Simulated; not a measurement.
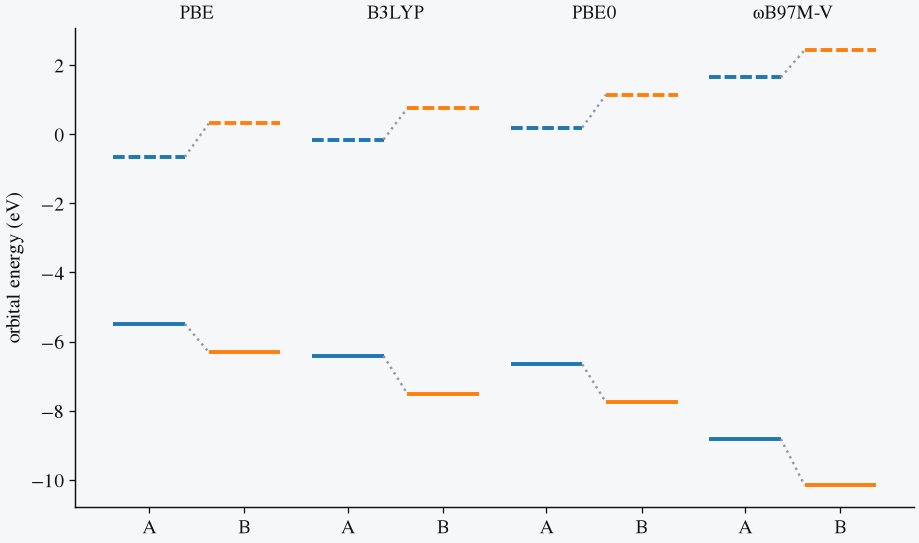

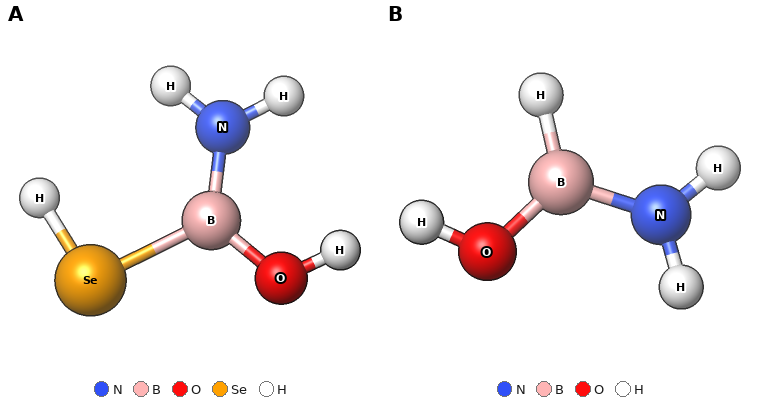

One change: A, BNH₄SeO (SMILES NB(O)[SeH]), becomes B, BNH₄O (SMILES NBO). SeH on B is replaced by H. HOMO (solid) and LUMO (dashed) computed in def2-TZVPP at PBE0-D4/def2-TZVP geometries, both minima by their frequencies, gas phase. Empty levels above zero depend strongly on the basis.

> What does the change do to HOMO and LUMO?

PBE: the HOMO falls by 0.82 eV, the LUMO rises by 0.97 eV, and the separation goes from 4.83 to 6.62 eV. B3LYP: the HOMO falls by 1.10 eV, the LUMO rises by 0.91 eV, and the separation goes from 6.26 to 8.27 eV. PBE0: the HOMO falls by 1.11 eV, the LUMO rises by 0.95 eV, and the separation goes from 6.85 to 8.91 eV. ωB97M-V: the HOMO falls by 1.35 eV, the LUMO rises by 0.79 eV, and the separation goes from 10.46 to 12.60 eV.

> Do the functionals agree on the effect?

They agree on the direction for both levels; the HOMO shift lies between −1.35 and −0.82 eV and the LUMO shift between 0.79 and 0.97 eV, while the separations themselves differ by up to 6.0 eV between functionals.
